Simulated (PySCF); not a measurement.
**Geometry relaxation, with input and output: C₂H₈B₂**

- system: C₂H₈B₂, SMILES BB(C)C
- method: PBE0-D3(BJ)/def2-SVP geometry optimisation, gas phase (PySCF 2.14.0)

It belongs to a series of runs on one base structure; here: H on B replaced by BMe2.

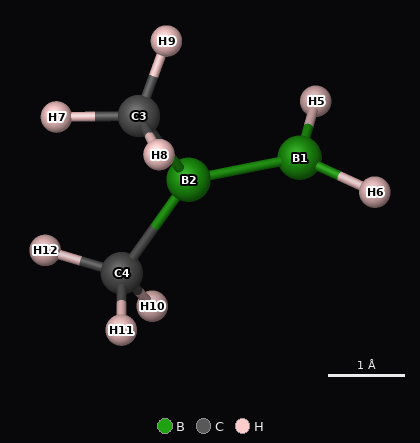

*The starting structure (ball-and-stick view, seen at a tilt; atoms are numbered from 1 in the order of the input).*

### The input
```
{"job": {"xc": "PBE0", "basis": "def2-SVP", "d3": "d3bj", "grid": 1, "shake": 0.01, "kind": "geom"}, "charge": 0, "multiplicity": 1}
B     -0.742970     1.560240     0.363740
B     -0.076320     0.151300    -0.009620
C     -0.940110    -1.154150    -0.326400
C      1.540340    -0.041270    -0.012210
H     -1.011620     2.391340    -0.462350
H     -1.054000     1.898400     1.453300
H     -0.399560    -1.860450    -0.968110
H     -1.078470    -1.662010     0.622440
H     -1.903160    -0.944960    -0.721940
H      2.077490     0.877230     0.050850
H      1.773250    -0.641020     0.871660
H      1.854810    -0.602930    -0.870370
```

The first line tells a small driver script what to run in PySCF; the rest is the geometry in Å.

Launch command:
```bash
OMP_NUM_THREADS=1 python <driver script> task.json out
```

### Log
```
step   0  E = -130.41582805  max force = 0.038657
step   1  E = -130.42169783  max force = 0.007136
step   2  E = -130.42188438  max force = 0.001792
step   3  E = -130.42189942  max force = 0.000258
step   4  E = -130.42190315  max force = 0.000300
optimisation converged
```

### Trajectory as extended XYZ (Å, eV, eV/Å), 5 frames, from step=0 to step=4
```
12
Properties=species:S:1:pos:R:3:forces:R:3 step=0 energy=-3548.79544
B    -0.7430    1.5602    0.3637   -0.4675   0.8156  -0.1939
B    -0.0763    0.1513   -0.0096    1.2853  -1.6697  -0.3631
C    -0.9401   -1.1542   -0.3264    1.4891   0.5401   0.0590
C     1.5403   -0.0413   -0.0122   -1.9878   0.0758   0.4821
H    -1.0116    2.3913   -0.4623    0.0250   0.1458  -0.3124
H    -1.0540    1.8984    1.4533   -0.1096   0.1175   0.7830
H    -0.3996   -1.8604   -0.9681    0.0105  -0.0757  -0.1684
H    -1.0785   -1.6620    0.6224   -0.1451  -0.2960   0.6798
H    -1.9032   -0.9450   -0.7219   -1.3115   0.1420  -0.5360
H     2.0775    0.8772    0.0508    0.7710   0.9728   0.0734
H     1.7732   -0.6410    0.8717    0.1195  -0.2292   0.3224
H     1.8548   -0.6029   -0.8704    0.3212  -0.5392  -0.8259
12
Properties=species:S:1:pos:R:3:forces:R:3 step=1 energy=-3548.95516
B    -0.8748    1.5206    0.4505    0.1775  -0.2975  -0.0483
B    -0.1665    0.0415    0.0750   -0.1519   0.3669   0.1249
C    -1.0384   -1.2328   -0.2359   -0.2813  -0.0195  -0.0341
C     1.4074   -0.0939    0.1047    0.1136   0.0528  -0.1339
H    -1.0901    2.3408   -0.4140   -0.0312   0.0604  -0.0577
H    -1.1682    1.8572    1.5773   -0.0201   0.0014   0.0354
H    -0.5392   -1.9546   -0.8990    0.0269  -0.0609  -0.0339
H    -1.1770   -1.7462    0.7383    0.0133   0.0364  -0.0501
H    -2.0576   -1.0299   -0.6209    0.2406  -0.0418   0.0937
H     1.9808    0.8473    0.1796   -0.0848  -0.1478  -0.0096
H     1.6602   -0.7043    0.9924    0.0016  -0.0153  -0.0064
H     1.7683   -0.6676   -0.7710   -0.0043   0.0647   0.1199
12
Properties=species:S:1:pos:R:3:forces:R:3 step=2 energy=-3548.96024
B    -0.8685    1.5201    0.4474    0.0049  -0.0787  -0.0259
B    -0.1712    0.0488    0.0744   -0.0228   0.0921   0.0181
C    -1.0383   -1.2328   -0.2361   -0.0456  -0.0136  -0.0154
C     1.4036   -0.0924    0.1029    0.0203   0.0007  -0.0326
H    -1.0928    2.3459   -0.4147    0.0057   0.0014   0.0014
H    -1.1642    1.8514    1.5768    0.0044   0.0032   0.0075
H    -0.5357   -1.9585   -0.8961    0.0058   0.0068   0.0104
H    -1.1753   -1.7409    0.7390    0.0062   0.0059   0.0025
H    -2.0516   -1.0357   -0.6195    0.0294  -0.0037   0.0100
H     1.9777    0.8426    0.1811   -0.0033  -0.0132   0.0065
H     1.6530   -0.7060    0.9895   -0.0059  -0.0072   0.0024
H     1.7683   -0.6643   -0.7678    0.0010   0.0064   0.0153
12
Properties=species:S:1:pos:R:3:forces:R:3 step=3 energy=-3548.96065
B    -0.8709    1.5168    0.4448    0.0030   0.0133  -0.0001
B    -0.1714    0.0516    0.0721    0.0116   0.0079   0.0003
C    -1.0387   -1.2311   -0.2354    0.0105  -0.0128  -0.0009
C     1.4040   -0.0917    0.1015   -0.0105  -0.0071  -0.0046
H    -1.0949    2.3445   -0.4158   -0.0034  -0.0044   0.0035
H    -1.1639    1.8474    1.5756   -0.0031  -0.0023  -0.0029
H    -0.5341   -1.9582   -0.8921    0.0016   0.0010   0.0044
H    -1.1744   -1.7352    0.7418    0.0020   0.0017   0.0058
H    -2.0507   -1.0359   -0.6192   -0.0115   0.0021  -0.0063
H     1.9801    0.8409    0.1845    0.0045   0.0074   0.0056
H     1.6490   -0.7086    0.9873   -0.0054  -0.0038   0.0014
H     1.7706   -0.6624   -0.7683    0.0008  -0.0031  -0.0064
12
Properties=species:S:1:pos:R:3:forces:R:3 step=4 energy=-3548.96075
B    -0.8710    1.5178    0.4434   -0.0105   0.0154   0.0019
B    -0.1711    0.0533    0.0709    0.0119  -0.0080  -0.0040
C    -1.0375   -1.2308   -0.2349    0.0084  -0.0026   0.0043
C     1.4037   -0.0920    0.1008   -0.0018  -0.0030   0.0009
H    -1.0979    2.3454   -0.4162   -0.0003  -0.0016   0.0003
H    -1.1650    1.8470    1.5743    0.0000  -0.0015  -0.0014
H    -0.5312   -1.9591   -0.8887    0.0006  -0.0003   0.0016
H    -1.1730   -1.7319    0.7440   -0.0010   0.0018   0.0025
H    -2.0495   -1.0376   -0.6200   -0.0079   0.0000  -0.0042
H     1.9815    0.8393    0.1872    0.0031   0.0029   0.0032
H     1.6455   -0.7117    0.9856   -0.0022  -0.0025  -0.0008
H     1.7703   -0.6617   -0.7697   -0.0002  -0.0004  -0.0044
```

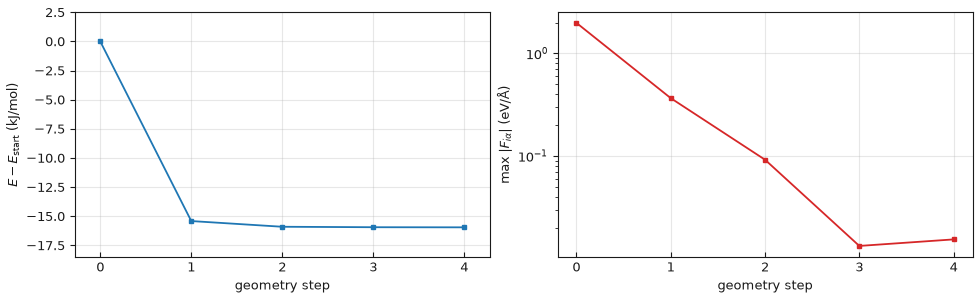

*Progress of the relaxation, step by step (steps are counted from 0).*

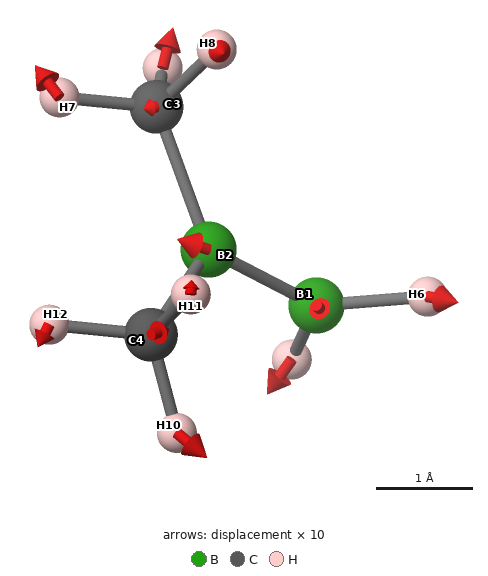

*The starting structure with the displacements as red arrows, magnified 10 times (ball-and-stick view, seen at a tilt). The two geometries are laid on each other by the best rigid fit.*

The atom that moves furthest after the best rigid fit is H5 (0.047 Å). Largest moves by element: H 0.047 Å, B 0.040 Å, C 0.030 Å. Among the contacts that change: B1–B2 1.603 → 1.665 Å, B2–C4 1.628 → 1.582 Å, C3–H9 1.062 → 1.100 Å, C4–H10 1.066 → 1.099 Å. Among the angles that change: H5–B1–H6 112.1° → 115.4°, B2–C4–H10 113.5° → 116.5°, C3–B2–C4 116.1° → 118.4°. After 4 geometry steps the energy has fallen by 16.0 kJ/mol. The largest force component goes from 2 to 0.015 eV/Å. (Atoms are counted from 1 in the order of the input.)

### Key numbers

```json
{"quantity": "outcome", "value": "converged"}
{"quantity": "total energy", "value": "−130.421903 hartree"}
{"quantity": "dipole moment", "value": "0.81 D"}
{"quantity": "point group", "value": "C1"}
{"quantity": "hardware", "value": "1 CPU thread, shared host"}
{"quantity": "wall time", "value": "12 s"}
{"quantity": "peak memory", "value": "0.39 GiB"}
```

Hardware: one thread of Arm Neoverse V2. The machine was shared with other jobs.
